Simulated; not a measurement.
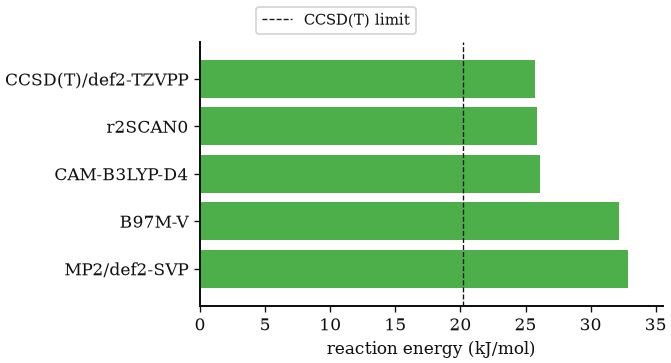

Electronic reaction energy of GaNH₄O₂ ([NH2][Ga]([OH])[OH]) + NH₃ (N) → GaN₂H₅O ([NH2][Ga]([NH2])[OH]) + H₂O (O) (SMILES in brackets) at several levels (functionals in def2-TZVPP unless a basis is named), isolated molecules at PBE0-D4 triple-zeta geometries, minima by their frequencies, no zero-point or thermal terms. The line is frozen-core CCSD(T) at the basis limit (MP2 extrapolated from triple and quadruple zeta, plus CCSD(T) less MP2 in a smaller set). No dispersion term is added to r2SCAN0. The distance of CCSD(T)/def2-TZVPP and MP2/def2-SVP to the limit includes basis error. The limit lies 5.5 kJ/mol from CCSD(T)/def2-TZVPP, so the line itself is uncertain by a part of that.

Question: What do zero-point energy and temperature add?

Answer: Zero-point change −3.6 kJ/mol; at 298.15 K and 1 bar the CCSD(T) limit plus thermal terms gives an enthalpy of reaction of 18.0 and a free energy of 16.6 kJ/mol (harmonic PBE0-D4 modes, ideal gas).

Question: Give the values.

Answer:
| level | kJ/mol | less CCSD(T) limit |
| --- | --- | --- |
| CCSD(T)/def2-TZVPP | 25.7 | 5.5 |
| r2SCAN0 | 25.9 | 5.7 |
| CAM-B3LYP-D4 | 26.1 | 5.9 |
| B97M-V | 32.2 | 12.0 |
| MP2/def2-SVP | 32.9 | 12.7 |
| CCSD(T) limit | 20.2 | 0.0 |

Caveats: no scalar relativity up to krypton; outer-core shells are correlated without core-valence functions, which makes the correlated values less sure.
